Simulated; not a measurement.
# CsAs: one candidate of a structure search, part 2 of 3

Where does this trial cell of CsAs go when cell and atoms are let free?

DFT PBE, scalar-relativistic, plane waves, PAW. Earlier steps stand in the parts before.

**3. Rough relaxation on the coarse mesh**

Contents of input.yaml:

```yaml
crystal:
  lattice:
    - [4.10942712, 0.0, 0.0]
    - [-2.05471356, 3.55886829, 0.0]
    - [0.0, 0.0, 6.02403743]
  atoms:
    - { symbol: Cs, position: [0.0, 0.0, 0.5] }
    - { symbol: As, position: [0.0, 0.0, 0.0] }
basis:
  ecutwfc: 420
kpoints:
  mp_grid: { grid: [6, 6, 4] }
hamiltonian:
  xc: pbe
scf:
  occupations: { method: gaussian, width: 0.1 }
  lower_state_search: "off"
output:
  forces: true
  stress: true
  eigenvalues: true
relax:
  adjacent_minimum: "off"
  f_tol: 0.04
  max_steps: 70
  cell: { stress_tol: 0.4 }
```

Started as:

```console
dft run input.yaml --threads 1 --pin off --max-ram 2560MiB --backend cpu --events-out ev --progress --plain --runs-dir out
```

What it wrote:

```text
Warning: RAYON_NUM_THREADS=1 ignored (pool sized by the plan → 1); use --threads N
Engine: dft, x86_64-unknown-linux-gnu
Pseudopotentials: kind: paw
Pseudopotential: Cs, paw, valence charge 9, recommended cutoff 420 eV (normal), Cs.paw
Pseudopotential: As, paw, valence charge 15, recommended cutoff 420 eV (normal), As.paw
Functional definition: PBE
  parameter kappa = 0.804
  parameter beta = 0.06672455060314922
  exchange = pbe_x(kappa = kappa, mu = beta*pi^2/3)
  correlation = pbe_c(beta = beta)
Crystal: 2 atoms, lattice volume = 88.101 Å³
Basis set: ecut = 420 eV, 1713 PW (Γ), exchange–correlation on 60×60×90 points (8 copies of the dense FFT grid, shifted against one another)
Bands: 16, of which v1, the nominal top of the filled ones, is band 12 counted from 1 (11 counted from 0)
Symmetry: 24 space group operations
Space group: P6/mmm (ITA 191), of the structure as read, at distance tolerance 4.4e-5 Å
k-points: 21 of 144
Non-local potential: Cs, projectors of the file, l = 0: 3, l = 1: 2, l = 2: 2, l = 3: 2
Non-local potential: As, projectors of the file, l = 0: 2, l = 1: 2, l = 2: 3, l = 3: 1
PAW form: soft (Blöchl's): semilocal exchange-correlation on the pseudo side does not see the compensation charge
PAW one-centre angular grid: Cs, 194 points (default); XC on 64 Gauss nodes
PAW one-centre angular grid: As, 590 points (default); XC on 64 Gauss nodes
Initial density: superposition of atomic densities (neutral atoms: chi_scale 0, normalization atom), corrected by the library's trained network
Initial wavefunctions: pseudopotential atomic-orbital guess
Functional: x = pbe(κ = 0.804, μ = 0.2195149727645171), c = pbe(β = 0.06672455060314922)
SCF iter   1: F=—  HF=-10525.125427 eV  |F-HF|=—  |Δ(HF+E_count)|=         —  Δρ=3.11e-3  dr2=1.32e-2  ethr=1.77e-3  ⟨swp⟩=7.5  Hψ=1946  notcnv=0
preconditioner: auto → LDOS  [metal: Δε(μ)=0.100 eV  Ē_g=9.203 eV  σ=0.100 eV  W_gap=0.47  n_scr=22 (ndim 8)  ℏωp=13.7 eV  f_vac=0.023  D(μ)=2.41/eV (n_scr^D=22)  β→1.0]
SCF iter   2: F=—  HF=-10525.123116 eV  |F-HF|=—  |Δ(HF+E_count)|=   2.31e-3  Δρ=1.21e-3  dr2=1.66e-3  ethr=5.51e-5  ⟨swp⟩=2.1  Hψ=601  notcnv=0
SCF iter   3: F=—  HF=-10525.123089 eV  |F-HF|=—  |Δ(HF+E_count)|=   2.67e-5  Δρ=3.29e-4  dr2=3.78e-4  ethr=6.93e-6  ⟨swp⟩=2.8  Hψ=469  notcnv=0  defer=2
SCF iter   4: F=—  HF=-10525.123049 eV  |F-HF|=—  |Δ(HF+E_count)|=   4.01e-5  Δρ=1.73e-4  dr2=6.33e-5  ethr=1.58e-6  ⟨swp⟩=2.4  Hψ=566  notcnv=0  defer=2
SCF iter   5: F=—  HF=-10525.123028 eV  |F-HF|=—  |Δ(HF+E_count)|=   2.09e-5  Δρ=5.49e-5  dr2=3.51e-6  ethr=2.64e-7  ⟨swp⟩=2.0  Hψ=573  notcnv=0  defer=2
SCF iter   6: F=—  HF=-10525.123027 eV  |F-HF|=—  |Δ(HF+E_count)|=   1.62e-6  Δρ=1.70e-5  dr2=5.42e-7  ethr=1.46e-8  ⟨swp⟩=2.0  Hψ=563  notcnv=0  defer=2
SCF iter   7: F=-10525.123027 eV  HF=-10525.123027 eV  |F-HF|=4.76e-8  |Δ(HF+E_count)|=   3.39e-8  Δρ=5.67e-6  dr2=7.04e-8  ethr=4.17e-10  ⟨swp⟩=6.8  Hψ=1528  notcnv=0
SCF 1 converged in 7 iterations: F = -10525.123027 eV  dr2 = 7.04e-8
relax step   1: F+E_penalty+E_count = -10525.12302674 eV  Δ(F+E_penalty+E_count) = +0.000e0 eV  max|allowed force component| = 3.595e-33 eV/Å  Δτ_max = 0.0000 Å  P = +2.554 GPa  Ω = 88.101 Å³  (7 SCF iters, dr2 threshold 1.00e-7 eV, accepted)
Crystal: 2 atoms, lattice volume = 89.961 Å³
Basis set: ecut = 420 eV, 1773 PW (Γ), exchange–correlation on 60×60×90 points (8 copies of the dense FFT grid, shifted against one another)
Initial density: handed on by an earlier stage of this run
Initial wavefunctions: those handed on with the density
iter 1 solved again at ethr=3.21e-5 eV; its pass at ethr=3.10e-3 eV (dr2=7.70e-3 eV) is discarded
SCF iter   1: F=—  HF=-10525.312803 eV  |F-HF|=—  |Δ(HF+E_count)|=         —  Δρ=2.10e-3  dr2=7.63e-3  ethr=3.21e-5  ⟨swp⟩=1.7  Hψ=2434  notcnv=0
preconditioner: auto → LDOS  [metal: Δε(μ)=0.042 eV  Ē_g=9.130 eV  σ=0.100 eV  W_gap=0.23  n_scr=22 (ndim 8)  ℏωp=13.6 eV  f_vac=0.023  D(μ)=3.12/eV (n_scr^D=22)  β→1.0]
SCF iter   2: F=—  HF=-10525.311672 eV  |F-HF|=—  |Δ(HF+E_count)|=   1.13e-3  Δρ=7.24e-4  dr2=1.69e-3  ethr=3.18e-5  ⟨swp⟩=1.3  Hψ=345  notcnv=0
SCF iter   3: F=—  HF=-10525.311453 eV  |F-HF|=—  |Δ(HF+E_count)|=   2.19e-4  Δρ=3.00e-4  dr2=2.74e-4  ethr=7.02e-6  ⟨swp⟩=2.0  Hψ=573  notcnv=0
SCF iter   4: F=—  HF=-10525.311318 eV  |F-HF|=—  |Δ(HF+E_count)|=   1.35e-4  Δρ=1.10e-4  dr2=2.48e-5  ethr=1.14e-6  ⟨swp⟩=2.0  Hψ=585  notcnv=0
SCF iter   5: F=—  HF=-10525.311305 eV  |F-HF|=—  |Δ(HF+E_count)|=   1.23e-5  Δρ=4.00e-5  dr2=3.47e-6  ethr=1.03e-7  ⟨swp⟩=2.0  Hψ=586  notcnv=0
SCF iter   6: F=-10525.311305 eV  HF=-10525.311305 eV  |F-HF|=5.33e-8  |Δ(HF+E_count)|=   4.92e-8  Δρ=1.10e-5  dr2=1.92e-7  ethr=8.33e-10  ⟨swp⟩=4.8  Hψ=1755  notcnv=0
SCF 2 converged in 6 iterations: F = -10525.311305 eV  dr2 = 1.92e-7
relax step   2: F+E_penalty+E_count = -10525.31130541 eV  Δ(F+E_penalty+E_count) = -1.883e-1 eV  max|allowed force component| = 2.927e-32 eV/Å  Δτ_max = 0.0000 Å  P = +0.684 GPa  Ω = 89.961 Å³  energy of the carried Pulay correction = -5.924e-5 eV  (6 SCF iters, dr2 threshold 2.00e-7 eV, accepted)
Crystal: 2 atoms, lattice volume = 87.250 Å³
Basis set: ecut = 420 eV, 1737 PW (Γ), exchange–correlation on 60×60×90 points (8 copies of the dense FFT grid, shifted against one another)
iter 1 solved again at ethr=2.70e-4 eV; its pass at ethr=3.10e-3 eV (dr2=6.47e-2 eV) is discarded
SCF iter   1: F=—  HF=-10525.426341 eV  |F-HF|=—  |Δ(HF+E_count)|=         —  Δρ=5.17e-3  dr2=6.40e-2  ethr=2.70e-4  ⟨swp⟩=1.3  Hψ=2382  notcnv=0
preconditioner: auto → Kerker (q_TF=auto, 2.200 Å⁻¹)  [metal: Δε(μ)=0.067 eV  Ē_g=9.169 eV  σ=0.100 eV  W_gap=0.36  n_scr=22 (ndim 8)  ℏωp=13.8 eV  f_vac=0.004  D(μ)=3.01/eV (n_scr^D=22)]
SCF iter   2: F=—  HF=-10525.417271 eV  |F-HF|=—  |Δ(HF+E_count)|=   9.07e-3  Δρ=2.81e-3  dr2=2.41e-2  ethr=2.67e-4  ⟨swp⟩=1.0  Hψ=337  notcnv=0
SCF iter   3: F=—  HF=-10525.412608 eV  |F-HF|=—  |Δ(HF+E_count)|=   4.66e-3  Δρ=8.09e-4  dr2=3.18e-3  ethr=1.00e-4  ⟨swp⟩=2.0  Hψ=561  notcnv=0
SCF iter   4: F=—  HF=-10525.411365 eV  |F-HF|=—  |Δ(HF+E_count)|=   1.24e-3  Δρ=6.27e-4  dr2=1.14e-3  ethr=1.33e-5  ⟨swp⟩=2.0  Hψ=584  notcnv=0
SCF iter   5: F=—  HF=-10525.411086 eV  |F-HF|=—  |Δ(HF+E_count)|=   2.79e-4  Δρ=2.33e-4  dr2=5.12e-5  ethr=4.73e-6  ⟨swp⟩=2.7  Hψ=587  notcnv=0
SCF iter   6: F=—  HF=-10525.411062 eV  |F-HF|=—  |Δ(HF+E_count)|=   2.46e-5  Δρ=7.79e-5  dr2=1.22e-5  ethr=2.13e-7  ⟨swp⟩=2.0  Hψ=586  notcnv=0
SCF iter   7: F=—  HF=-10525.411066 eV  |F-HF|=—  |Δ(HF+E_count)|=   4.68e-6  Δρ=2.43e-5  dr2=1.04e-6  ethr=5.08e-8  ⟨swp⟩=2.0  Hψ=586  notcnv=0
SCF iter   8: F=-10525.411067 eV  HF=-10525.411067 eV  |F-HF|=6.59e-8  |Δ(HF+E_count)|=   5.01e-7  Δρ=6.17e-6  dr2=4.60e-8  ethr=8.33e-10  ⟨swp⟩=7.1  Hψ=1877  notcnv=0
SCF 3 converged in 8 iterations: F = -10525.411067 eV  dr2 = 4.60e-8
relax step   3: F+E_penalty+E_count = -10525.41106677 eV  Δ(F+E_penalty+E_count) = -9.976e-2 eV  max|allowed force component| = 3.081e-33 eV/Å  Δτ_max = 0.0000 Å  P = +0.030 GPa  Ω = 87.250 Å³  energy of the carried Pulay correction = +2.841e-5 eV  (8 SCF iters, dr2 threshold 2.00e-7 eV, accepted)
Crystal: 2 atoms, lattice volume = 81.540 Å³
Basis set: ecut = 420 eV, 1595 PW (Γ), exchange–correlation on 60×60×90 points (8 copies of the dense FFT grid, shifted against one another)
iter 1 solved again at ethr=2.90e-3 eV; its pass at ethr=3.10e-3 eV (dr2=6.96e-1 eV) is discarded
SCF iter   1: F=—  HF=-10525.546068 eV  |F-HF|=—  |Δ(HF+E_count)|=         —  Δρ=1.12e-2  dr2=6.99e-1  ethr=2.90e-3  ⟨swp⟩=1.0  Hψ=2625  notcnv=0
preconditioner: auto → Kerker (q_TF=auto, 2.225 Å⁻¹)  [metal: Δε(μ)=0.053 eV  Ē_g=9.331 eV  σ=0.100 eV  W_gap=0.29  n_scr=22 (ndim 8)  ℏωp=14.2 eV  f_vac=0.000  D(μ)=4.51/eV (n_scr^D=36)]
SCF iter   2: F=—  HF=-10525.471729 eV  |F-HF|=—  |Δ(HF+E_count)|=   7.43e-2  Δρ=4.65e-3  dr2=1.45e-1  ethr=2.90e-3  ⟨swp⟩=1.0  Hψ=336  notcnv=0
SCF iter   3: F=—  HF=-10525.458831 eV  |F-HF|=—  |Δ(HF+E_count)|=   1.29e-2  Δρ=1.58e-3  dr2=2.07e-3  ethr=6.03e-4  ⟨swp⟩=2.0  Hψ=517  notcnv=0
SCF iter   4: F=—  HF=-10525.457688 eV  |F-HF|=—  |Δ(HF+E_count)|=   1.14e-3  Δρ=9.20e-4  dr2=8.79e-4  ethr=8.62e-6  ⟨swp⟩=2.0  Hψ=533  notcnv=0
SCF iter   5: F=—  HF=-10525.457796 eV  |F-HF|=—  |Δ(HF+E_count)|=   1.08e-4  Δρ=3.96e-4  dr2=1.02e-3  ethr=3.66e-6  ⟨swp⟩=2.0  Hψ=399  notcnv=0
SCF iter   6: F=—  HF=-10525.457710 eV  |F-HF|=—  |Δ(HF+E_count)|=   8.61e-5  Δρ=1.52e-4  dr2=1.62e-4  ethr=3.66e-6  ⟨swp⟩=1.0  Hψ=336  notcnv=0
SCF iter   7: F=—  HF=-10525.457700 eV  |F-HF|=—  |Δ(HF+E_count)|=   1.04e-5  Δρ=2.91e-5  dr2=4.08e-6  ethr=6.75e-7  ⟨swp⟩=1.2  Hψ=343  notcnv=0
SCF iter   8: F=—  HF=-10525.457700 eV  |F-HF|=—  |Δ(HF+E_count)|=   2.60e-7  Δρ=9.29e-6  dr2=2.49e-7  ethr=1.70e-8  ⟨swp⟩=2.0  Hψ=544  notcnv=0
SCF iter   9: F=-10525.457700 eV  HF=-10525.457700 eV  |F-HF|=1.04e-7  |Δ(HF+E_count)|=   1.61e-8  Δρ=5.26e-6  dr2=1.10e-7  ethr=8.33e-10  ⟨swp⟩=6.0  Hψ=1618  notcnv=0
SCF 4 converged in 9 iterations: F = -10525.457700 eV  dr2 = 1.10e-7
relax step   4: F+E_penalty+E_count = -10525.45769980 eV  Δ(F+E_penalty+E_count) = -4.663e-2 eV  max|allowed force component| = 9.399e-32 eV/Å  Δτ_max = 0.0000 Å  P = -0.419 GPa  Ω = 81.540 Å³  energy of the carried Pulay correction = +2.218e-4 eV  (9 SCF iters, dr2 threshold 2.00e-7 eV, accepted)
Crystal: 2 atoms, lattice volume = 81.958 Å³
Basis set: ecut = 420 eV, 1619 PW (Γ), exchange–correlation on 60×60×90 points (8 copies of the dense FFT grid, shifted against one another)
iter 1 solved again at ethr=2.69e-5 eV; its pass at ethr=3.10e-3 eV (dr2=6.45e-3 eV) is discarded
SCF iter   1: F=—  HF=-10525.463235 eV  |F-HF|=—  |Δ(HF+E_count)|=         —  Δρ=1.15e-3  dr2=6.39e-3  ethr=2.69e-5  ⟨swp⟩=2.0  Hψ=2381  notcnv=0
preconditioner: auto → Kerker (q_TF=auto, 2.223 Å⁻¹)  [metal: Δε(μ)=0.052 eV  Ē_g=9.316 eV  σ=0.100 eV  W_gap=0.28  n_scr=22 (ndim 8)  ℏωp=14.2 eV  f_vac=0.000  D(μ)=2.79/eV (n_scr^D=22)]
SCF iter   2: F=—  HF=-10525.462490 eV  |F-HF|=—  |Δ(HF+E_count)|=   7.45e-4  Δρ=7.38e-4  dr2=3.16e-3  ethr=2.66e-5  ⟨swp⟩=1.0  Hψ=336  notcnv=0
SCF iter   3: F=—  HF=-10525.461892 eV  |F-HF|=—  |Δ(HF+E_count)|=   5.99e-4  Δρ=2.78e-4  dr2=2.53e-4  ethr=1.32e-5  ⟨swp⟩=2.2  Hψ=558  notcnv=0
SCF iter   4: F=—  HF=-10525.461757 eV  |F-HF|=—  |Δ(HF+E_count)|=   1.35e-4  Δρ=2.19e-4  dr2=6.86e-5  ethr=1.05e-6  ⟨swp⟩=2.0  Hψ=584  notcnv=0
SCF iter   5: F=—  HF=-10525.461755 eV  |F-HF|=—  |Δ(HF+E_count)|=   1.87e-6  Δρ=7.22e-5  dr2=1.73e-5  ethr=2.86e-7  ⟨swp⟩=2.0  Hψ=540  notcnv=0
SCF iter   6: F=—  HF=-10525.461750 eV  |F-HF|=—  |Δ(HF+E_count)|=   4.61e-6  Δρ=2.59e-5  dr2=1.84e-6  ethr=7.22e-8  ⟨swp⟩=2.0  Hψ=586  notcnv=0
SCF iter   7: F=-10525.461750 eV  HF=-10525.461750 eV  |F-HF|=1.64e-8  |Δ(HF+E_count)|=   8.27e-8  Δρ=5.70e-6  dr2=6.45e-8  ethr=8.33e-10  ⟨swp⟩=4.3  Hψ=1699  notcnv=0
SCF 5 converged in 7 iterations: F = -10525.461750 eV  dr2 = 6.45e-8
relax step   5: F+E_penalty+E_count = -10525.46175040 eV  Δ(F+E_penalty+E_count) = -4.051e-3 eV  max|allowed force component| = 1.284e-33 eV/Å  Δτ_max = 0.0000 Å  P = -0.292 GPa  Ω = 81.958 Å³  energy of the carried Pulay correction = +2.071e-4 eV  (7 SCF iters, dr2 threshold 2.00e-7 eV, accepted)
Crystal: 2 atoms, lattice volume = 80.720 Å³
Basis set: ecut = 420 eV, 1583 PW (Γ), exchange–correlation on 60×60×90 points (8 copies of the dense FFT grid, shifted against one another)
iter 1 solved again at ethr=1.09e-5 eV; its pass at ethr=3.10e-3 eV (dr2=2.61e-3 eV) is discarded
SCF iter   1: F=—  HF=-10525.463630 eV  |F-HF|=—  |Δ(HF+E_count)|=         —  Δρ=7.32e-4  dr2=2.62e-3  ethr=1.09e-5  ⟨swp⟩=2.3  Hψ=2177  notcnv=0
preconditioner: auto → Kerker (q_TF=auto, 2.229 Å⁻¹)  [metal: Δε(μ)=0.069 eV  Ē_g=9.329 eV  σ=0.100 eV  W_gap=0.36  n_scr=22 (ndim 8)  ℏωp=14.3 eV  f_vac=0.000  D(μ)=3.14/eV (n_scr^D=22)]
SCF iter   2: F=—  HF=-10525.463320 eV  |F-HF|=—  |Δ(HF+E_count)|=   3.10e-4  Δρ=3.48e-4  dr2=6.76e-4  ethr=1.09e-5  ⟨swp⟩=1.0  Hψ=336  notcnv=0
SCF iter   3: F=—  HF=-10525.463210 eV  |F-HF|=—  |Δ(HF+E_count)|=   1.10e-4  Δρ=1.09e-4  dr2=4.23e-5  ethr=2.82e-6  ⟨swp⟩=2.6  Hψ=553  notcnv=0
SCF iter   4: F=—  HF=-10525.463201 eV  |F-HF|=—  |Δ(HF+E_count)|=   9.47e-6  Δρ=7.05e-5  dr2=1.08e-5  ethr=1.76e-7  ⟨swp⟩=2.0  Hψ=529  notcnv=0
SCF iter   5: F=—  HF=-10525.463199 eV  |F-HF|=—  |Δ(HF+E_count)|=   1.94e-6  Δρ=2.20e-5  dr2=5.88e-7  ethr=4.49e-8  ⟨swp⟩=2.0  Hψ=384  notcnv=0
SCF iter   6: F=-10525.463199 eV  HF=-10525.463199 eV  |F-HF|=1.38e-10  |Δ(HF+E_count)|=   6.48e-8  Δρ=5.63e-6  dr2=4.62e-8  ethr=8.33e-10  ⟨swp⟩=6.6  Hψ=1744  notcnv=0
SCF 6 converged in 6 iterations: F = -10525.463199 eV  dr2 = 4.62e-8
relax step   6: F+E_penalty+E_count = -10525.46319875 eV  Δ(F+E_penalty+E_count) = -1.448e-3 eV  max|allowed force component| = 2.876e-32 eV/Å  Δτ_max = 0.0000 Å  P = -0.082 GPa  Ω = 80.720 Å³  energy of the carried Pulay correction = +2.505e-4 eV  (6 SCF iters, dr2 threshold 2.00e-7 eV, accepted)
Basis set: ecut = 420 eV, 1583 PW (Γ), exchange–correlation on 50×50×90 points (8 copies of the dense FFT grid, shifted against one another)
Initial wavefunctions: pseudopotential atomic-orbital guess (no wavefunctions were taken with the density)
iter 1 solved again at ethr=1.39e-6 eV; its pass at ethr=3.10e-3 eV (dr2=3.34e-4 eV) is discarded
SCF iter   1: F=—  HF=-10525.463588 eV  |F-HF|=—  |Δ(HF+E_count)|=         —  Δρ=9.30e-5  dr2=7.37e-7  ethr=1.39e-6  ⟨swp⟩=2.7  Hψ=2555  notcnv=0
eigensolver tolerance schedule: the retry pair's looser diagonalisation over-reported the residual by 452.33 of it (diagonalisation noise at 0.25 of the residual, at the tolerance the schedule requests for it); recorded, not acted on — ethr = c·dr2/N_el stays at c = 1.0e-1
preconditioner: auto → Kerker (q_TF=auto, 2.229 Å⁻¹)  [metal: Δε(μ)=0.069 eV  Ē_g=9.334 eV  σ=0.100 eV  W_gap=0.36  n_scr=22 (ndim 8)  ℏωp=14.3 eV  f_vac=0.000  D(μ)=2.89/eV (n_scr^D=22)]
SCF iter   2: F=—  HF=-10525.463590 eV  |F-HF|=—  |Δ(HF+E_count)|=   1.83e-6  Δρ=5.10e-5  dr2=3.38e-7  ethr=3.07e-9  ⟨swp⟩=2.0  Hψ=587  notcnv=0
SCF iter   3: F=—  HF=-10525.463593 eV  |F-HF|=—  |Δ(HF+E_count)|=   3.20e-6  Δρ=1.93e-5  dr2=5.40e-8  ethr=1.41e-9  ⟨swp⟩=2.0  Hψ=435  notcnv=0
SCF iter   4: F=—  HF=-10525.463593 eV  |F-HF|=—  |Δ(HF+E_count)|=   4.35e-7  Δρ=1.89e-6  dr2=2.53e-9  ethr=2.25e-10  ⟨swp⟩=2.1  Hψ=586  notcnv=0
SCF iter   5: F=-10525.463593 eV  HF=-10525.463593 eV  |F-HF|=1.22e-10  |Δ(HF+E_count)|=   2.92e-9  Δρ=4.23e-7  dr2=2.51e-10  ethr=5.33e-12  ⟨swp⟩=4.5  Hψ=1186  notcnv=0
SCF 7 converged in 5 iterations: F = -10525.463593 eV  dr2 = 2.51e-10
relax step   7: F+E_penalty+E_count = -10525.46359329 eV  Δ(F+E_penalty+E_count) = -3.945e-4 eV  max|allowed force component| = 8.628e-32 eV/Å  Δτ_max = 0.0000 Å  P = -0.066 GPa  Ω = 80.720 Å³  stress off target by 1.40e-1 GPa  SCF on the basis re-selected at this cell (its energy is not comparable with the rows above)  (5 SCF iters)
basis re-selected at this cell: Δ(F+E_penalty+E_count) = -3.945e-4 eV, ΔP = +0.016 GPa vs the last step (what re-selecting the basis moved, of the pressure what is left beyond the Pulay correction that the steps carried, after the strain that the cell walked since its last selection, with what the two solves' SCF thresholds leave and, on support functions, any second-order correction that the steps lacked; it is no measure of the basis error at this ecutwfc). The dense FFT grid was sized anew with the basis: this SCF ran on 25×25×45 points, the steps before it on 30×30×45, so part of this shift can come from that change (see relax.cell in the input reference). This SCF's stress stands 1.40e-1 GPa from its target on what of the cell is left free (relax.cell.stress_tol is 4.00e-1 GPa) and its largest allowed force component is 8.63e-32 eV/Å (relax.f_tol is 4.00e-2 eV/Å): within both
SCF converged after 5 iterations
Free energy (F): -10525.463593 eV
Harris-Foulkes:  -10525.463593 eV  (|F-HF|=1.22e-10)
Internal energy: -10525.449151 eV  (E = F + TS)
E sigma→0 (E₀):  -10525.456372 eV
Entropy (-TS):   -0.014443 eV (-7.221 meV/atom)
Fermi energy:    6.536624 eV
--- Per-component energies (eV) ---
  E_band       = -331.371723
  E_kinetic    = 243.558884
  E_local      = -2481.634779  (includes V_loc(G=0)·N_el)
  E_nonlocal   = -640.922458
  E_hartree    = 1269.439484
  E_xc         = -252.255782
  E_vxc        = -203.945139  (∫ρ·V_xc dr)
  E_paw        = -6901.019176  (= ΣΔE_a)
  E_vpaw       = 212.693313  (= ΣTr[D̂ρ^β])
  E_aug_tail   = 0.000007  (compensation charges beyond the density's cutoff)
  E_ewald      = -1762.615330
  E_smearing   = -0.014443  (= −TS)
  E_closure    = -0.000000  (closes the sum)
  Σ components = -10525.463593   (vs F -10525.463593, Δ=0.00e0)
--- Forces (eV/Å), atoms counted from 1 ---
  atom   1  Cs     0.00000000    -0.00000000     0.00000000
  atom   2  As    -0.00000000    -0.00000000     0.00000000
  max |Σ_I F_I| component: 1.40e-31 eV/Å
--- Stress (GPa, compression-positive) ---
       -0.028802      -0.000000      -0.000000
        0.000000      -0.028802      -0.000000
       -0.000000      -0.000000      -0.139655
  P = ⅓ Tr σ = -0.0658 GPa (-0.658 kbar)
--- Band table (eV; the first three rows and the last of 21) ---
  k-point 0: bands = ["-28.8221", "-28.8221", "-28.6777", "-28.6777", "-28.6330", "-17.5879", "-4.2487", "-3.6923", "-3.2688", "-3.2688", "5.5800", "6.4478", "8.6275", "8.6275", "9.8926", "9.8926"]
  k-point 1: bands = ["-28.8221", "-28.8221", "-28.6777", "-28.6777", "-28.6330", "-17.5877", "-4.6113", "-3.2683", "-3.2683", "-3.1829", "4.7417", "6.6228", "8.5758", "8.5758", "9.8990", "9.8990"]
  k-point 2: bands = ["-28.8221", "-28.8221", "-28.6777", "-28.6777", "-28.6330", "-17.5875", "-4.8088", "-3.2679", "-3.2679", "-2.8237", "4.1232", "6.6854", "8.5267", "8.5267", "9.9054", "9.9054"]
  k-point 20: bands = ["-28.8206", "-28.8206", "-28.6784", "-28.6784", "-28.6314", "-17.1434", "-4.9742", "-4.9742", "-4.0227", "-1.9445", "4.9195", "4.9195", "5.7700", "9.6642", "9.6642", "9.7003"]
--- Relaxed structure (6 steps of the walk, 6 accepted, 1 SCFs on fresh bases) ---
  F+E_penalty+E_count = -10525.46359329 eV   max|allowed force component| = 8.628e-32 eV/Å   (the final SCF, on the basis selected at the relaxed cell)
  cell:  # Å, volume = 80.7197 Å³
    - [3.7320699957605403, -1.3340007661123047e-33, -1.4476916043403413e-18]
    - [-1.8660349978802702, 3.23206742503031, 7.238458021701713e-19]
    - [-2.1221810597577056e-18, 1.2167685473224157e-33, 6.691897282245353]
  atoms:
    - { symbol: Cs, position: [0.0, -9.019393197999515e-36, 0.5] }
    - { symbol: As, position: [4.509696599000009e-36, 9.019393197999511e-36, 1.3421678215413323e-70] }
```

Wall time 8.4 s (1 thread of Intel Xeon 6975P-C (Granite Rapids), shared host); peak memory 0.44 GiB.

Relaxation path:

```csv
step,E - E(step 1) (eV/cell),largest force component (eV/Å),pressure (GPa),volume (Å³)
1,0.0000,0.0000,2.55,88.10
2,-0.1883,0.0000,0.68,89.96
3,-0.2880,0.0000,0.03,87.25
4,-0.3347,0.0000,-0.42,81.54
5,-0.3387,0.0000,-0.29,81.96
6,-0.3402,0.0000,-0.08,80.72
7,-0.3406,0.0000,-0.07,80.72
```

Step 1 is the start. Step 7 repeats the geometry before it on a plane-wave basis chosen anew for that cell, so its energy need not be comparable with the rows above.

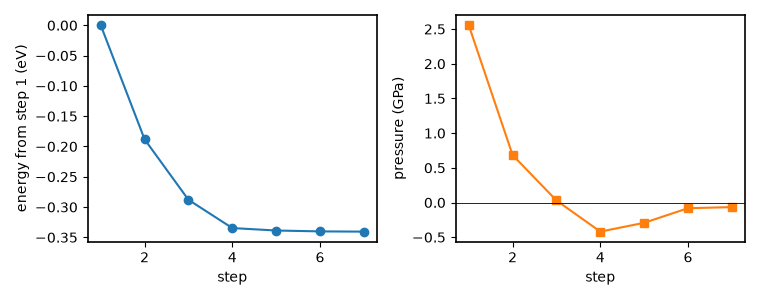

Energy and pressure along the relaxation.

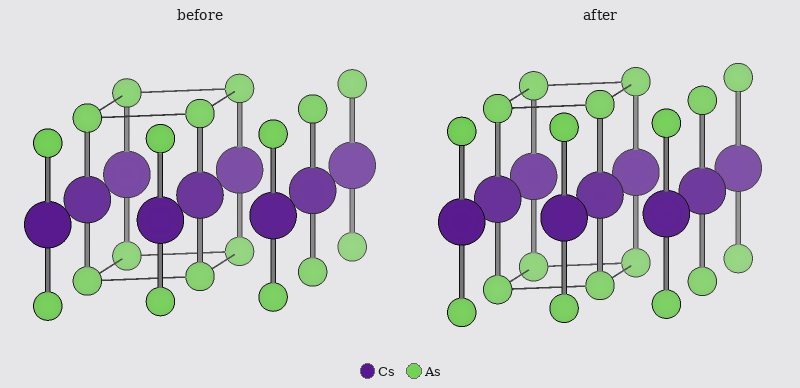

The structure before (left) and after (right) the relaxation, drawn at the same scale.

|  | before | after | change |
| --- | --- | --- | --- |
| a (Å) | 4.109 | 3.732 | -9.2 % |
| b (Å) | 4.109 | 3.732 | -9.2 % |
| c (Å) | 6.024 | 6.692 | +11.1 % |
| volume (Å³/atom) | 44.05 | 40.36 | -8.4 % |
| shortest distance (Å) | 3.012 | 3.346 | +11.1 % |
| space group (0.01 Å) | P6/mmm | P6/mmm | same |

The run keeps the 24 symmetry operations of the start, so it could not have lowered the symmetry.

[end of part 2 of 3]
